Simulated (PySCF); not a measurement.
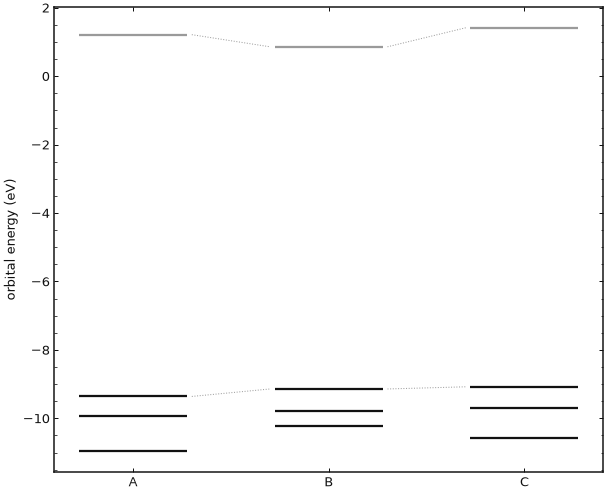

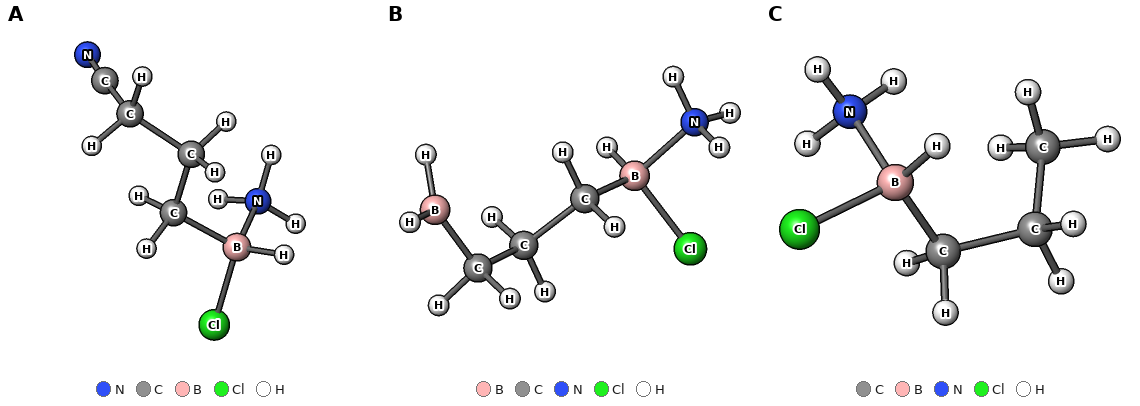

Related molecules: A is C₄H₁₀BClN₂, SMILES N#CCCC[B@H-]([NH3+])Cl; B is C₃H₁₂B₂ClN, SMILES BCCC[B@@H-]([NH3+])Cl; C is C₃H₁₁BClN, SMILES CCC[B@@H-]([NH3+])Cl. Frontier orbital energies, ωB97X-D/def2-SVPD in PySCF 2.14.0, at a GFN2-xTB geometry (no frequency check); drawn are at most three filled levels and, in grey, the LUMO with any level within 0.03 eV of it; dotted lines join the HOMOs and the LUMOs.

Q: What does the change do to the frontier levels?

A: From A to B the HOMO rises by 0.22 eV and the LUMO falls by 0.35 eV, so the separation goes from 10.57 to 10.00 eV. From A to C the HOMO rises by 0.28 eV and the LUMO rises by 0.20 eV, so the separation goes from 10.57 to 10.49 eV.

Caveats, for all or some of the runs: empty levels above zero depend strongly on the basis; one conformer of a flexible molecule; the tight-binding geometry is rougher than a DFT one and adds to the error.

Cost: 3 timed runs behind this (TDDFT wB97X-D/def2-SVPD; inputs of 17 to 19 atoms) needed 55 to 98 s of wall time each, on one thread of Arm Neoverse V1. The hosts were shared with other jobs, which can slow a run.
